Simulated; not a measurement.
## Electronic structure of HF···CF···HF (doublet) in real space

Input file:

```
crystal:
  periodic: [false, false, false]
  atoms:
    - {symbol: F, position_ang: [0.315523, 0.762943, -1.301814]}
    - {symbol: C, position_ang: [0.408253, 0.478266, 1.212404]}
    - {symbol: F, position_ang: [-1.251837, -1.021726, -0.329503]}
    - {symbol: F, position_ang: [1.654594, 0.352212, 1.271800]}
    - {symbol: H, position_ang: [-0.355094, 0.107738, -1.274846]}
    - {symbol: H, position_ang: [-0.771339, -0.679534, 0.422061]}
basis:
  gaussian: {orbitals: def2-TZVPP}
magnetization: {spin_polarized: true, initial_magnetization: 1}
hamiltonian: {xc: pbe0, dispersion: d4}
output: {orbitals: {seedname: orbitals}}
```

Command:

```sh
dft run in.yaml --threads 4 --pin off --events-out ev --progress --plain --max-ram 9574MiB
```

The product side of a reaction path; geometry: PBE0-D4/def2-TZVP.

Theory: UKS PBE0-D4/def2-TZVPP.

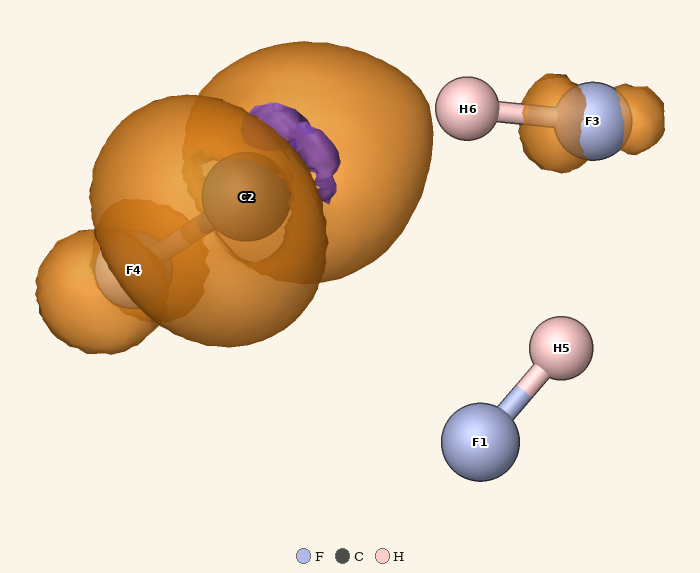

Figure 1. Isosurfaces of the spin density at +0.03 (orange) and −0.03 e/Å³ (purple), seen across its widest extent.

Describe the spin distribution.

The unpaired spin (1 electron) lies mostly on C2 (about 0.8) and F4 (about 0.1), in electrons by Hirshfeld's partition.

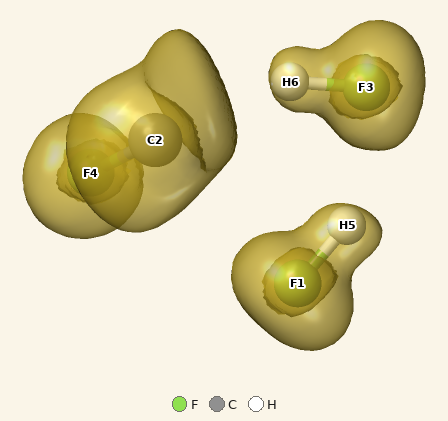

Figure 2. Isosurface of the ELF at 0.75 (yellow), seen across its widest extent. Core shells and regions of very low density are left out.

Describe the localisation domains.

The surface consists of one region on F in which the atom's valence shell and bonds are merged, one lobe on C, pointing away from the bonds (non-bonding electrons) and two joined regions spread over several atoms (F, H), in which their bonds and any lone pairs are merged. Along the contacts the grid gives the following. C2···H6 (1.83 Å): the ELF dips to about 0.30 between them. C–F (1.25 Å): the ELF peaks at about 0.85 between the atoms, as expected for a shared but strongly polarised pair.

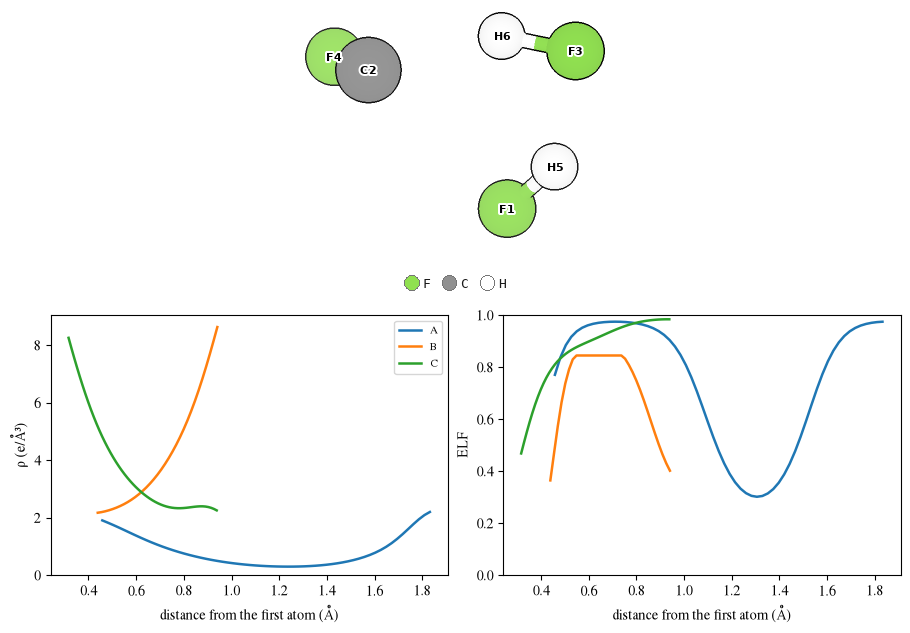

Figure 3. Total electron density and electron localisation function along straight lines between neighbouring atoms. The curves leave out the atomic cores. The structure is drawn too.

Which curve belongs to which contact (C–F, C–H and F–H)? The first atom named is at distance zero.

Curve A: C2···H6 (1.83 Å): the density falls to about 0.3 e/Å³ on the way; the ELF dips to about 0.30 between them. Curve B: C–F (1.25 Å): the density is about 2.9 e/Å³ at the midpoint; the ELF peaks at about 0.85 between the atoms: a polar covalent bond. Curve C: F–H (0.94 Å): the density is about 4.6 e/Å³ at the midpoint; the ELF climbs to about 1 towards the hydrogen, as it does in any bond to H: a covalent bond by its length.

Time and hardware: the PBE0-D4/def2-TZVPP run behind this (6 atoms in its input) took 2.8 s on 4 threads of Arm Neoverse V1. The host was shared with other jobs. The program was a development build.
